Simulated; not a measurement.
Input

```
crystal:
  periodic: [false, false, false]
  atoms:
    - {symbol: Si, position_ang: [-0.209027, 0.051826, -0.579729]}
    - {symbol: S, position_ang: [1.219480, 1.588703, -1.006575]}
    - {symbol: O, position_ang: [0.351918, -1.440618, -0.989076]}
    - {symbol: H, position_ang: [0.748716, -1.530269, -1.857225]}
    - {symbol: H, position_ang: [-1.363566, 0.455867, -1.425089]}
    - {symbol: C, position_ang: [-0.649933, -0.049346, 1.216207]}
    - {symbol: H, position_ang: [2.125506, 1.144406, -0.118089]}
    - {symbol: H, position_ang: [-1.073689, 0.895740, 1.560949]}
    - {symbol: H, position_ang: [0.233687, -0.273025, 1.818357]}
    - {symbol: H, position_ang: [-1.382894, -0.843184, 1.380369]}
basis:
  gaussian: {orbitals: def2-TZVPP}
hamiltonian: {xc: pbe0, dispersion: d4}
output: {orbitals: {seedname: orbitals}}
```

Run with:

```sh
dft run in.yaml --threads 4 --pin off --events-out ev --progress --plain --max-ram 9574MiB
```

The reactant side of a reaction path; geometry: PBE0-D4/def2-TZVP.

Method: RKS PBE0-D4/def2-TZVPP.

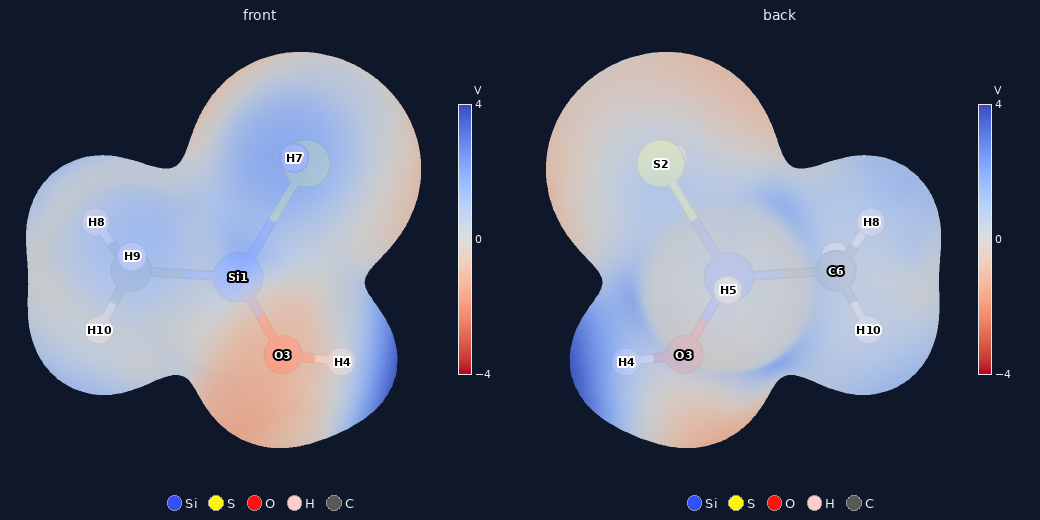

CH6OSSi. The molecular electrostatic potential painted on the density surface at 0.004 e/bohr³, seen from the front and from behind; red is negative and blue positive.

**Which sites attract a positive test charge, and which a negative one?**

A positive charge is drawn to the negative regions and a negative charge to the positive ones. The most negative region (about −1.4 V, or −32 kcal/mol for a unit charge) lies over O3, the most positive (about +3.4 V, or +78 kcal/mol for a unit charge) over H4. O3 is a likely acceptor of a hydrogen bond.

The PBE0-D4/def2-TZVPP run behind this (10 atoms in its input) took 2.2 s (wall time) on 4 threads of Arm Neoverse V2. The host was shared with other jobs. The program was a development build.
